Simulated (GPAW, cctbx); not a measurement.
# What bonds do to a routine refinement of SiC

SiC in the hexagonal space group P6₃mc, with a = 3.099 Å and c = 5.082 Å. X-ray intensities were simulated from a PBE density from GPAW (a 550 eV cutoff and 7 × 7 × 4 k-points), with known thermal motion and noise (60,000 counts for the strongest reflection, and 0.5 % on top), and then refined in cctbx with spherical atoms, as is usual. The goodness of fit tells how far the misfit exceeds the noise, for three ranges of the data; d is the spacing of the reflecting planes.

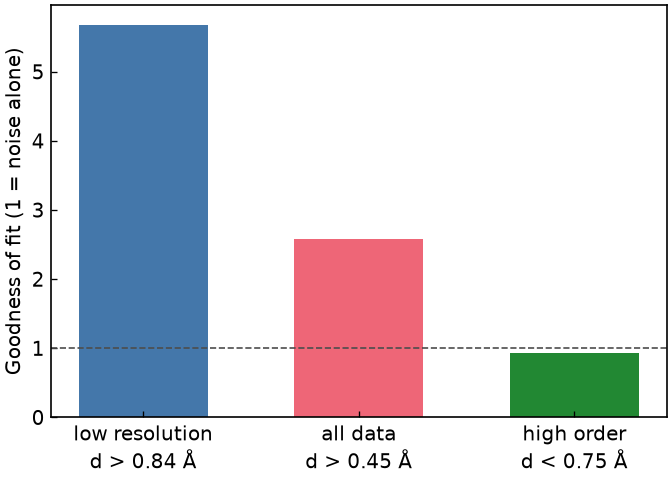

With the low-resolution data alone the goodness of fit is 5.7, with the high-order data 0.9. The shared and shifted outer electrons show at low angles; at high angles the cores do nearly all of the scattering, and they stay spherical. In all three fits the displacement parameters stay within 5 % or three standard uncertainties of the true ones.

| data | unique reflections | goodness of fit | R1 (%) |
| --- | --- | --- | --- |
| low resolution | 43 | 5.68 | 0.98 |
| all data | 216 | 2.58 | 0.64 |
| high order | 164 | 0.94 | 0.39 |

What the underlying runs cost (SiC), on shared hosts:

| program | run | level | atoms | k-mesh | cutoff | hardware | runs | wall time |
| --- | --- | --- | --- | --- | --- | --- | --- | --- |
| GPAW | SCF and density | PBE | 4 | 7×7×4 | 550 eV | 4 MPI ranks of Arm Neoverse N1 | 1 | 10 s |
| cctbx | simulated reflections | – | – | – | – | 1 thread of Arm Neoverse N1 | 1 | 0.51 s |
| cctbx | refinement | – | – | – | – | 1 thread of Arm Neoverse N1 | 3 | 0.57 to 0.68 s each |

Each time is that of one step. Some steps read the files of earlier runs, which need not all be listed here.
